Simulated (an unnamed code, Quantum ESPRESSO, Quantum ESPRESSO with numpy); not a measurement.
# Quantum ESPRESSO and the unnamed code on the carriers of LaSb (invented, zincblende type), part 3 of 5

Aim: do two plane-wave programs agree on the gap, masses and deformation potentials of LaSb (invented, zincblende type)?

Quantum ESPRESSO 7.5 and the unnamed code; DFT PBE, scalar-relativistic, plane waves, GBRV ultrasoft pseudopotentials (the session's first sound run).

So far, gap (eV): step 4 (effective masses, Quantum ESPRESSO) 1.31.

## 5. Transport from the interpolated bands, Quantum ESPRESSO

The bands are interpolated by star functions and summed on a fine mesh. With rigid bands and one relaxation time τ, the Seebeck coefficient is free of τ and the conductivities scale with it.

This step: DFT PBE, scalar-relativistic, plane waves, GBRV ultrasoft pseudopotentials (Quantum ESPRESSO with numpy post-processing).

Numbers from this step:

| Item | Value |
| --- | --- |
| hole density-of-states mass at 300 K | 6.61 m_e, all valleys |
| electron density-of-states mass at 300 K | 6.75 m_e, all valleys; rough where light |
| gap used | 1.308 eV |

Mean of the diagonal. Table of Seebeck coefficient by n-type doping:

```
n-type doping (cm^-3)  300 K (μV/K)  600 K (μV/K)  900 K (μV/K)
               1.0e17          -935          -988           -14
               1.0e18          -736          -794          -576
               3.0e18          -642          -700          -687
               1.0e19          -538          -596          -618
               3.0e19          -444          -501          -526
               1.0e20          -341          -398          -423
               3.0e20          -249          -303          -328
               1.0e21          -151          -199          -222
```

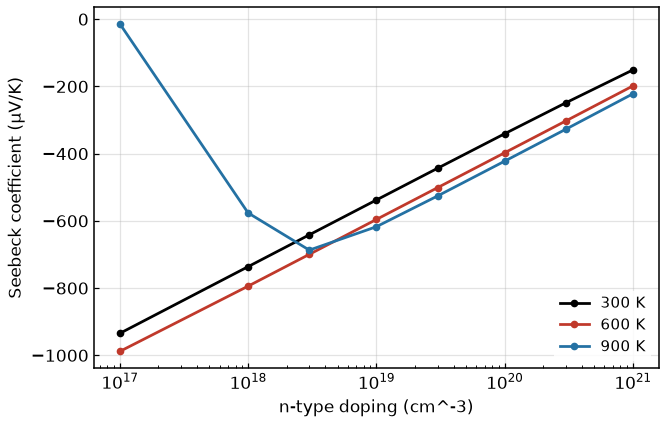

Seebeck coefficient, plotted against n-type doping.

Mean of the diagonal. Table of Seebeck coefficient by p-type doping:

```
p-type doping (cm^-3)  300 K (μV/K)  600 K (μV/K)  900 K (μV/K)
               1.0e17           913           971           186
               1.0e18           714           775           638
               3.0e18           620           681           689
               1.0e19           516           577           608
               3.0e19           421           482           516
               1.0e20           318           379           412
               3.0e20           225           284           318
               1.0e21           126           182           214
```

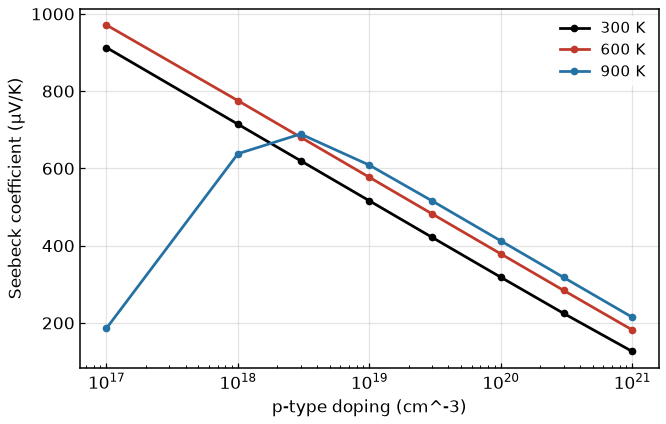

Seebeck coefficient, plotted against p-type doping.

Settings: bands on 16×16×16 points, 940 star functions (5 a point), sums on 99×99×99; no shift of the gap.

## 6. Deformation potentials, Quantum ESPRESSO

Levels of different cells share no zero. Differences between bands need none; single edges are taken against the potential at the nuclei and a deep semicore band.

This step gave:

- bulk modulus: 32.8 GPa
- conduction volume potential: 3.415 eV, from the deepest semicore band
- valence volume potential: 2.393 eV, from the deepest semicore band
- C11: 33.6 GPa
- C12: 32.3 GPa
- C44: 3.6 GPa
- Ξu of the Δ valleys: -2.347 eV, Herring-Vogt Xi_u of that conduction valley
- effective acoustic potentials: 3.42 eV, electrons, as the scattering model takes them: the volume part, with a shear part where a uniaxial potential or b and d were obtained; below cubic symmetry the r.m.s. over the strain directions that were run, each counted once
- volume deformation potential of the gap: 1.023 eV, dE_gap/dlnV
- pressure coefficient of the gap: -31.2 meV/GPa

Central differences at +-0.01; hydro per unit volume strain; trig: xy = yz = xz; mean over a degenerate set; potential at the nuclei: smooth potential under a Gaussian of 0.2 Å, mean over atoms; neither reference gives absolute potentials. Deformation, by row:

```
strain        band               point  kx (Å⁻¹)  ky (Å⁻¹)  kz (Å⁻¹)  dE/d(strain), from the electrostatic potential at the nuclei (eV)  the same from the deepest semicore band (eV)  lowest branch less the mean (eV)  highest branch less the mean (eV)
 hydro  conduction                   W    -0.863    -0.432         0                                                               2.44                                         3.415                                 -                                  -
 hydro  conduction  (0.13,-0.53,-0.34)     0.863    -0.282     0.052                                                              2.395                                          3.37                                 -                                  -
 hydro  conduction            Γ-X 0.82     0.707         0         0                                                              2.339                                         3.314                                 -                                  -
 hydro     valence                   W    -0.863    -0.432         0                                                              1.417                                         2.393                                 -                                  -
    zz  conduction                   W    -0.863    -0.432         0                                                               2.06                                         3.037                                 -                                  -
    zz  conduction                   W     0.863         0    -0.432                                                              3.187                                         4.165                                 -                                  -
    zz  conduction  (0.13,-0.53,-0.34)     0.863    -0.282     0.052                                                               2.64                                         3.617                                 -                                  -
    zz  conduction  (0.13,-0.53,-0.34)    -0.863     0.052    -0.282                                                              3.107                                         4.085                                 -                                  -
    zz  conduction  (0.13,-0.53,-0.34)    -0.282     0.052    -0.863                                                              1.425                                         2.402                                 -                                  -
    zz  conduction            Γ-X 0.82     0.707         0         0                                                              3.118                                         4.096                                 -                                  -
    zz  conduction            Γ-X 0.82         0         0     0.707                                                              0.771                                         1.748                                 -                                  -
    zz     valence                   W    -0.863    -0.432         0                                                              2.143                                          3.12                                 -                                  -
    zz     valence                   W     0.863         0    -0.432                                                             -0.029                                         0.949                                 -                                  -
  trig  conduction                   W    -0.863    -0.432         0                                                             -0.009                                        -0.009                                 -                                  -
  trig  conduction  (0.13,-0.53,-0.34)     0.863    -0.282     0.052                                                              0.118                                         0.118                                 -                                  -
  trig  conduction            Γ-X 0.82     0.707         0         0                                                             -0.035                                        -0.036                                 -                                  -
  trig     valence                   W    -0.863    -0.432         0                                                             -0.013                                        -0.013                                 -                                  -
```

One per cent more volume, by uniform scaling, moves the gap of 1.31 eV by +10 meV.

[end of part 3 of 5]

[Launcher and loader lines and one remark on files are left out of these logs.]

[Logs are printed without paths, hosts, clocks, repeated set-up lines and the standing remarks that a program may print on its own settings, such as how far it seeks lower states.]

[Hosts, paths, dates, database ids (printed as entryN), source tags and the programs' standing remarks are cut or masked in the printed files.]
